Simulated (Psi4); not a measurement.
Run report: HfH₂Cl₂O₂, geometry relaxation (part 1 of 2)

- system: HfH₂Cl₂O₂
- method: PBE/def2-SVP, RKS, dispersion D4 (Psi4 1.11)

The geometry comes from this level: GFN2-xTB, rattled.

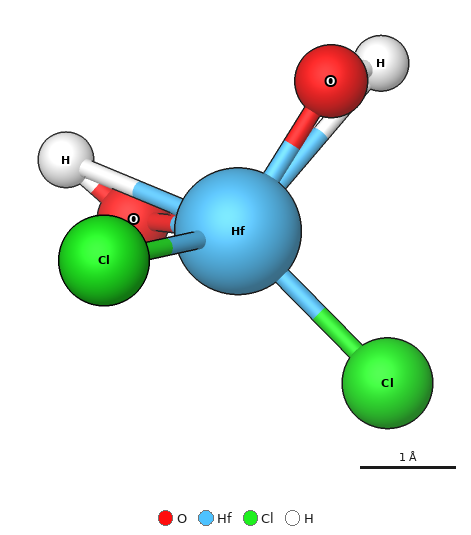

The input geometry (ball-and-stick view, seen at a tilt). Sticks mark near contacts. Bond lengths as drawn: Cl–Hf 2.25 to 2.26 Å, Hf–O 1.86 Å, H–Hf 2.43 to 2.47 Å and H–O 0.88 to 0.95 Å.

## The input (input.in)
```
memory 3300 MB

molecule {
  O     -1.103801     0.910029     0.755094
  Hf    -0.126791    -0.158751    -0.412080
  O      1.419033    -0.556608     0.546752
  Cl    -1.553843    -1.811416    -0.938075
  Cl     0.598310     0.783413    -2.336607
  H     -1.363056     0.601729     1.541934
  H      2.059801     0.124480     0.710886
  symmetry c1
}

set basis def2-SVP
set scf_type df
set geom_maxiter 60
set max_force_g_convergence 0.0005

optimize('pbe-d4')
print_variables()
```

Machine: 2 threads of AMD EPYC (Zen 3), 64 GiB of memory available, shared host.

Command:
```bash
psi4 -n 2 input.in input.out
```

## Log
```
Psi4 1.11 release

gradient() will perform analytic gradient computation.

   => Loading Basis Set <=

    Name: DEF2-SVP
    Role: ORBITAL
    Keyword: BASIS

    !!!  WARNING: ECP capability is in beta. Please check occupations closely.  !!!

   => PBE-D4(BJ,EEQ)ATM: Empirical Dispersion <=

        a1 =       0.385750
        a2 =       4.806885
       alp =      16.000000
        s6 =       1.000000
        s8 =       0.959481
        s9 =       1.000000
        ga =       3.000000
        gc =       2.000000
        wf =       6.000000

         ---------------------------------------------------------
                                   SCF
                              RKS Reference
                        2 Threads,   3147 MiB Core
         ---------------------------------------------------------

  ==> Geometry <==

    Molecular point group: c1
    Full point group: C1

    Geometry (in Angstrom), charge = 0, multiplicity = 1:

       Center              X                  Y                   Z               Mass
    ------------   -----------------  -----------------  -----------------  -----------------
         O           -0.925967203173     1.114791421720     1.338316502749    15.994914619570
         HF           0.051042796827     0.046011421720     0.171142502749   179.946557000000
         O            1.596866796827    -0.351845578280     1.129974502749    15.994914619570
         CL          -1.376009203173    -1.606653578280    -0.354852497251    34.968852682000
         CL           0.776143796827     0.988175421720    -1.753384497251    34.968852682000
         H           -1.185222203173     0.806491421720     2.125156502749     1.007825032230
         H            2.237634796827     0.329242421720     1.294108502749     1.007825032230

  Running in c1 symmetry.

  Rotational constants: A =      0.07325  B =      0.05479  C =      0.04221 [cm^-1]
  Rotational constants: A =   2195.99178  B =   1642.41298  C =   1265.38256 [MHz]
  Nuclear repulsion =  315.169093415734096

  Charge       = 0
  Multiplicity = 1
  Electrons    = 64
  Nalpha       = 32
  Nbeta        = 32

  ==> Algorithm <==

  SCF Algorithm Type is DF.
  DIIS enabled.
  MOM disabled.
  Fractional occupation disabled.
  Guess Type is SAD.
  Energy threshold   = 1.00e-08
  Density threshold  = 1.00e-08
  Integral threshold = 1.00e-12

  ==> Primary Basis <==

  Basis Set: DEF2-SVP
    Blend: DEF2-SVP
    Number of shells: 46
    Number of basis functions: 106
    Number of Cartesian functions: 115
    Spherical Harmonics?: true
    Max angular momentum: 3

  Core potential: DEF2-SVP
    Number of shells: 4
    Number of ECP primitives: 10
    Number of ECP core electrons: 60
    Max angular momentum: 3

  ==> DFT Potential <==

   => LibXC <=

    Version 7.1.2

   => Composite Functional: PBE-D4BJEEQATM <=

    PBE GGA Exchange-Correlation Functional

    Deriv               =              1
    GGA                 =           TRUE
    Meta                =          FALSE

    Exchange Hybrid     =          FALSE
    MP2 Hybrid          =          FALSE

   => Exchange Functionals <=

    1.0000     XC_GGA_X_PBE

   => Correlation Functionals <=

    1.0000     XC_GGA_C_PBE

   => LibXC Density Thresholds  <==

    XC_GGA_C_PBE:  1.00E-12
    XC_GGA_X_PBE:  1.00E-15

   => Molecular Quadrature <=

    Radial Scheme          =       TREUTLER
    Pruning Scheme         =           NONE
    Nuclear Scheme         =       TREUTLER

    Blocking Scheme        =         OCTREE
    BS radius alpha        =              1
    Pruning alpha          =              1
    Radial Points          =             75
    Spherical Points       =            302
    Total Points           =         151998
    Total Blocks           =           1216
    Max Points             =            256
    Max Functions          =            102
    Weights Tolerance      =       1.00E-15

   => Loading Basis Set <=

    Name: (DEF2-SVP AUX)
    Role: JKFIT
    Keyword: DF_BASIS_SCF

  ==> Integral Setup <==

  DFHelper Memory: AOs need 0.061 GiB; user supplied 1.982 GiB.
  SCF_SUBTYPE=INCORE selected. In-core MEM_DF algorithm will be used.
  Using in-core AOs.

  ==> MemDFJK: Density-Fitted J/K Matrices <==

    J tasked:                   Yes
    K tasked:                    No
    wK tasked:                   No
    Memory [MiB]:              2029
    Algorithm:                 Core
    Schwarz Cutoff:           1E-12
    Mask sparsity (%):       4.6458
    Fitting Condition:        1E-10

   => Auxiliary Basis Set <=

  Basis Set: (DEF2-SVP AUX)
    Blend: DEF2-UNIVERSAL-JKFIT
    Number of shells: 183
    Number of basis functions: 673
    Number of Cartesian functions: 877
    Spherical Harmonics?: true
    Max angular momentum: 6

  Cached 100.0% of DFT collocation blocks in 0.323 [GiB].

  Minimum eigenvalue in the overlap matrix is 8.2606256918E-03.
  Reciprocal condition number of the overlap matrix is 1.8533211693E-03.
    Using symmetric orthogonalization.

  ==> Pre-Iterations <==

  SCF Guess: Superposition of Atomic Densities via on-the-fly atomic UHF (no occupation information).

   -------------------------
    Irrep   Nso     Nmo
   -------------------------
     A        106     106
   -------------------------
    Total     106     106
   -------------------------

  ==> Iterations <==

                           Total Energy        Delta E     RMS |[F,P]|

   @DF-RKS iter SAD: -1118.78769792288153   -1.11879e+03   0.00000e+00
   @DF-RKS iter   1: -1118.89061844530352   -1.02921e-01   1.09775e-02 DIIS/ADIIS
   @DF-RKS iter   2: -1114.68255170921952    4.20807e+00   2.95505e-02 DIIS/ADIIS
   @DF-RKS iter   3: -1119.32811111192882   -4.64556e+00   3.97640e-03 DIIS/ADIIS
   @DF-RKS iter   4: -1119.39884713208767   -7.07360e-02   1.68930e-03 DIIS/ADIIS
   @DF-RKS iter   5: -1119.41254108446492   -1.36940e-02   7.39257e-04 DIIS/ADIIS
   @DF-RKS iter   6: -1119.41617423937873   -3.63315e-03   1.29205e-04 DIIS/ADIIS
   @DF-RKS iter   7: -1119.41622441291474   -5.01735e-05   9.14492e-05 DIIS
   @DF-RKS iter   8: -1119.41626082647258   -3.64136e-05   2.33818e-05 DIIS
   @DF-RKS iter   9: -1119.41626312961125   -2.30314e-06   6.03439e-06 DIIS
   @DF-RKS iter  10: -1119.41626331170596   -1.82095e-07   1.99610e-06 DIIS
   @DF-RKS iter  11: -1119.41626333445993   -2.27540e-08   3.76751e-07 DIIS
   @DF-RKS iter  12: -1119.41626333524800   -7.88077e-10   5.84786e-08 DIIS
   @DF-RKS iter  13: -1119.41626333526801   -2.00089e-11   8.96858e-09 DIIS
  Energy and wave function converged.

  ==> Post-Iterations <==

   Electrons on quadrature grid:
      Ntotal   =   63.9999880700 ; deviation = -1.193e-05

    Orbital Energies [Eh]
    ---------------------

    Doubly Occupied:

       1A   -100.628963     2A   -100.628791     3A    -18.772037
       4A    -18.765783     5A     -9.166990     6A     -9.166779
       7A     -6.991763     8A     -6.991617     9A     -6.989614
      10A     -6.989418    11A     -6.989398    12A     -6.989262
      13A     -2.357302    14A     -1.263353    15A     -1.258634
      16A     -1.254324    17A     -0.906809    18A     -0.889193
      19A     -0.732195    20A     -0.725044    21A     -0.468854
      22A     -0.456920    23A     -0.346651    24A     -0.343698
      25A     -0.341639    26A     -0.326588    27A     -0.317387
      28A     -0.297661    29A     -0.296224    30A     -0.288761
      31A     -0.287007    32A     -0.281492

    Virtual:

      33A     -0.066389    34A     -0.029189    35A     -0.022979
      36A     -0.017689    37A      0.005136    38A      0.013963
      39A      0.018643    40A      0.026947    41A      0.051784
      42A      0.108182    43A      0.129720    44A      0.152457
      45A      0.174139    46A      0.178685    47A      0.194305
      48A      0.208738    49A      0.219558    50A      0.466351
      51A      0.497972    52A      0.509423    53A      0.529649
      54A      0.547061    55A      0.563245    56A      0.584426
      57A      0.600391    58A      0.638730    59A      0.656807
      60A      0.670752    61A      0.710641    62A      0.714820
      63A      0.724213    64A      0.750189    65A      0.763956
      66A      0.780839    67A      0.840990    68A      0.850966
      69A      0.857201    70A      0.919930    71A      0.933378
      72A      0.955638    73A      0.958012    74A      0.979291
      75A      1.015556    76A      1.018696    77A      1.062253
      78A      1.082745    79A      1.086361    80A      1.137673
      81A      1.138490    82A      1.145757    83A      1.149152
      84A      1.220856    85A      1.274515    86A      1.351963
      87A      1.396794    88A      1.456500    89A      1.474160
      90A      1.507524    91A      1.690743    92A      1.721958
      93A      2.162475    94A      2.315209    95A      2.649006
      96A      2.658918    97A      2.751833    98A      2.788551
      99A      2.861773   100A      2.941151   101A      2.996902
     102A      3.083497   103A      3.594753   104A      3.689444
     105A     71.693736   106A    707.002339

    Final Occupation by Irrep:
              A
    DOCC [    32 ]
    NA   [    32 ]
    NB   [    32 ]

  @DF-RKS Final Energy: -1119.41626333526801

   => Energetics <=

    Nuclear Repulsion Energy =            315.1690934157340962
    One-Electron Energy =               -2187.4241469596254319
    Two-Electron Energy =                 832.9453072336937112
    DFT Exchange-Correlation Energy =     -80.0998297808537387
    Empirical Dispersion Energy =          -0.0066872442166741
    VV10 Nonlocal Energy =                  0.0000000000000000
    Total Energy =                      -1119.4162633352680132

Computation Completed

Properties will be evaluated at   0.000000,   0.000000,   0.000000 [a0]

Properties computed using the SCF density matrix

 Multipole Moments:

 ------------------------------------------------------------------------------------
     Multipole            Electronic (a.u.)      Nuclear  (a.u.)        Total (a.u.)
 ------------------------------------------------------------------------------------

 L = 1.  Multiply by 2.5417464519 to convert [e a0] to [Debye]
 Dipole X            :          6.3484443           -5.9820962            0.3663480
 Dipole Y            :          5.4543554           -5.1451403            0.3092150
 Dipole Z            :         21.0858551          -20.0702631            1.0155920
 Magnitude           :                                                    1.1230547

 ------------------------------------------------------------------------------------

	total time  =          7 seconds =       0.12 minutes

         ------------------------------------------------------------
                                   SCF GRAD
         ------------------------------------------------------------

  ==> Geometry <==

    Molecular point group: c1
    Full point group: C1

    Geometry (in Angstrom), charge = 0, multiplicity = 1:

       Center              X                  Y                   Z               Mass
    ------------   -----------------  -----------------  -----------------  -----------------
         O           -0.925967203173     1.114791421720     1.338316502749    15.994914619570
         HF           0.051042796827     0.046011421720     0.171142502749   179.946557000000
         O            1.596866796827    -0.351845578280     1.129974502749    15.994914619570
         CL          -1.376009203173    -1.606653578280    -0.354852497251    34.968852682000
         CL           0.776143796827     0.988175421720    -1.753384497251    34.968852682000
         H           -1.185222203173     0.806491421720     2.125156502749     1.007825032230
         H            2.237634796827     0.329242421720     1.294108502749     1.007825032230

  Nuclear repulsion =  315.169093415734096

  ==> Basis Set <==

  Basis Set: DEF2-SVP
    Blend: DEF2-SVP
    Number of shells: 46
    Number of basis functions: 106
    Number of Cartesian functions: 115
    Spherical Harmonics?: true
    Max angular momentum: 3

  Core potential: DEF2-SVP
    Number of shells: 4
    Number of ECP primitives: 10
    Number of ECP core electrons: 60
    Max angular momentum: 3

  ==> DFJKGrad: Density-Fitted SCF Gradients <==

    Gradient:                    1
    J tasked:                  Yes
    K tasked:                   No
    wK tasked:                  No
    Integrals threads:           2
    Memory [MiB]:             2360
    Schwarz Cutoff:          1E-12
    Fitting Condition:       1E-10

   => Auxiliary Basis Set <=

  Basis Set: (DEF2-SVP AUX)
    Blend: DEF2-UNIVERSAL-JKFIT
    Number of shells: 183
    Number of basis functions: 673
    Number of Cartesian functions: 877
    Spherical Harmonics?: true
    Max angular momentum: 6

   => Molecular Quadrature <=

    Radial Scheme          =       TREUTLER
    Pruning Scheme         =           NONE
    Nuclear Scheme         =       TREUTLER

    Blocking Scheme        =         OCTREE
    BS radius alpha        =              1
    Pruning alpha          =              1
    Radial Points          =             75
    Spherical Points       =            302
    Total Points           =         151998
    Total Blocks           =           1216
    Max Points             =            256
    Max Functions          =            102
    Weights Tolerance      =       1.00E-15

  -Total Gradient:
     Atom            X                  Y                   Z
    ------   -----------------  -----------------  -----------------
       1       -0.008261815601    -0.068981499411     0.071354075324
       2        0.002753738324     0.002580482995     0.027294450865
       3       -0.026623005252     0.029093992246    -0.022557957225
       4        0.028063572396     0.041806334080     0.008628269245
       5       -0.011911492682    -0.023014290283     0.034668911484
       6        0.039344593291     0.031675741627    -0.109477866250
       7       -0.023381150372    -0.012932973089    -0.009518937689

	total time  =          2 seconds =       0.03 minutes

    			-----------------------------------------

    			 OPTKING 3.0: for geometry optimizations

    			        with contributions from

    			-----------------------------------------

	                            ===> Fragment 1 <==

	 Z (Atomic Numbers)          Masses                          Geom
	       8.000000            15.994915         -1.74982442  2.10665047  2.52905166
	      72.000000            179.946557         0.09645691  0.08694899  0.32341246
	       8.000000            15.994915          3.01764090 -0.66489178  2.13534234
	      17.000000            34.968853         -2.60028054 -3.03613524 -0.67057403
	      17.000000            34.968853          1.46669921  1.86738091 -3.31341649
	       1.000000             1.007825         -2.23974536  1.52404791  4.01596376
	       1.000000             1.007825          4.22851693  0.62217801  2.44551065

	 - Coordinate -           - BOHR/RAD -       - ANG/DEG -
	 R(1,2)           =         3.514654           1.859875
	 R(1,6)           =         1.670436           0.883957
	 R(2,3)           =         3.518760           1.862047
	 R(2,4)           =         4.244297           2.245985
	 R(2,5)           =         4.274813           2.262134
	 R(2,6)           =         4.599786           2.434102
	 R(2,7)           =         4.675863           2.474360
	 R(3,7)           =         1.794150           0.949423
	 B(1,2,3)         =         1.808769         103.634811
	 B(1,2,4)         =         1.809090         103.653224
	 B(1,2,5)         =         2.052106         117.577015
	 B(1,2,6)         =         0.317182          18.173178
	 B(1,2,7)         =         1.684670          96.524470
	 B(1,6,2)         =         0.715808          41.012796
	 B(2,1,6)         =         2.108603         120.814027
	 B(2,3,7)         =         2.089816         119.737646
[... cut ...]
  Energy and wave function converged.

  ==> Post-Iterations <==

   Electrons on quadrature grid:
      Ntotal   =   64.0000103902 ; deviation = 1.039e-05

    Final Occupation by Irrep:
              A
    DOCC [    32 ]
    NA   [    32 ]
    NB   [    32 ]

  @DF-RKS Final Energy: -1119.45738336812428

   => Energetics <=

    Nuclear Repulsion Energy =            299.0272585680370412
    One-Electron Energy =               -2155.6715508774450427
    Two-Electron Energy =                 817.0977332354179907
    DFT Exchange-Correlation Energy =     -79.9047001380717745
    Empirical Dispersion Energy =          -0.0061241560625647
    VV10 Nonlocal Energy =                  0.0000000000000000
    Total Energy =                      -1119.4573833681242832

Computation Completed

Properties will be evaluated at   0.000000,   0.000000,   0.000000 [a0]

Properties computed using the SCF density matrix

 Multipole Moments:
```

Cost: the Psi4 run behind this (7 atoms in its input) lasted 62 s of wall time on 2 threads of AMD EPYC 7R43 (Zen 3). The machine was shared with other jobs, which can slow a run.
